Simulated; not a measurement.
# Arsenene monolayer from above and from the side

Arsenene monolayer; a = 3.571 Å in the plane. Cell and atoms were relaxed with PBE with D3(BJ) dispersion.

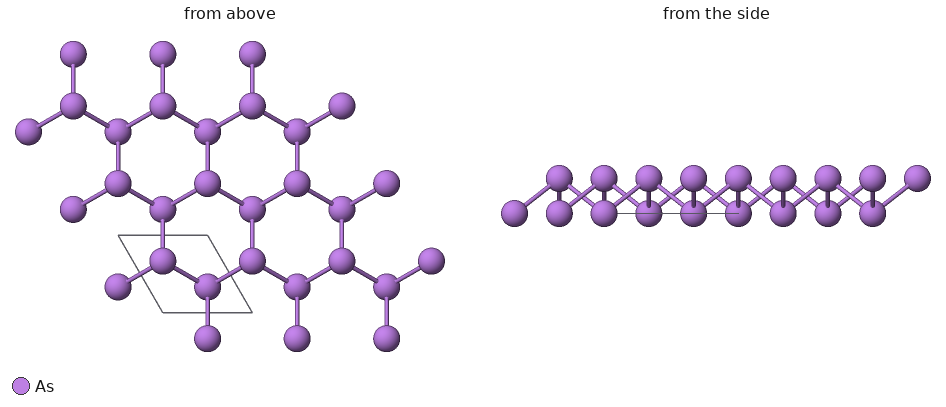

The atoms lie in two planes 1.40 Å apart, so the sheet is buckled. Around each As lie three As, 2.49 Å away.

Cost of the run (cell relaxation, PBE-D3(BJ), As, 2 atoms, k-mesh 12×12×1, cutoff 420 eV): 18 s of wall time on 2 threads of Arm Neoverse V1, shared host.
